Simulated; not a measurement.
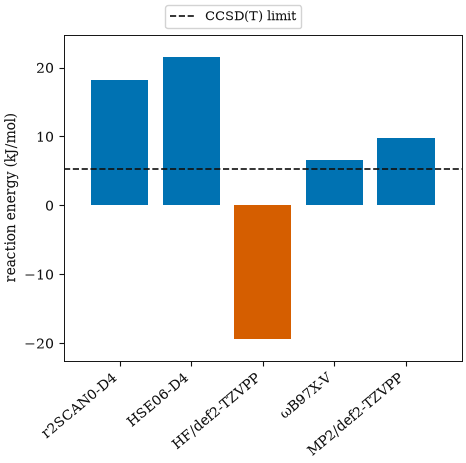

Electronic reaction energy of C₂H₅BClF (BC(C)(F)Cl) + CH₄ (C) → C₃H₈BF (BC(C)(C)F) + HCl (Cl) (SMILES in brackets) at several levels (functionals in def2-TZVPP unless a basis is named), isolated molecules at PBE0-D4 triple-zeta geometries, minima by their frequencies, no zero-point or thermal terms. The line is frozen-core CCSD(T) at the basis limit (MP2 extrapolated from triple and quadruple zeta, plus CCSD(T) less MP2 in a smaller set). The distance of MP2/def2-TZVPP to the limit includes basis error.

Q: What do zero-point energy and temperature add?

A: Zero-point change −5.5 kJ/mol; at 298.15 K and 1 bar the CCSD(T) limit plus thermal terms gives an enthalpy of reaction of 0.9 and a free energy of −3.4 kJ/mol (harmonic PBE0-D4 modes, ideal gas).

Q: Give the values.

A:
| level | kJ/mol | less CCSD(T) limit |
| --- | --- | --- |
| r2SCAN0-D4 | 18.2 | 12.9 |
| HSE06-D4 | 21.5 | 16.2 |
| HF/def2-TZVPP | −19.4 | −24.7 |
| ωB97X-V | 6.5 | 1.2 |
| MP2/def2-TZVPP | 9.8 | 4.4 |
| CCSD(T) limit | 5.3 | 0.0 |
